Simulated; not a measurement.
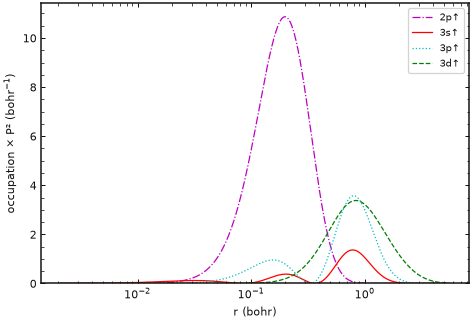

The chromium ion Cr⁺; electrons: [Ar] 3d5 (high spin). Computed with the in-house radial solver: non-relativistic Kohn-Sham, exchange-only PBE, spin-polarised, spherical densities, point nucleus.

```
Z 24
configuration [Ar] 3d5
relativity non-relativistic
functional pbe,
spin polarised
nucleus point
```

The plot shows the radial probability densities P² of 3p up, 2p up, 3d up and 3s up, each times its occupation.

> What does the plot show?

2p up: outer maximum at 0.199 bohr, ⟨r⟩ = 0.261 bohr, 0 nodes, eigenvalue −564.5 eV; 3s up: outer maximum at 0.784 bohr, ⟨r⟩ = 0.912 bohr, 2 nodes, eigenvalue −79.9 eV; 3p up: outer maximum at 0.801 bohr, ⟨r⟩ = 0.971 bohr, 1 node, eigenvalue −52.5 eV; 3d up: outer maximum at 0.836 bohr, ⟨r⟩ = 1.40 bohr, 0 nodes, eigenvalue −10.4 eV.

The run behind this took 0.14 s of wall time on one thread (processor not recorded).
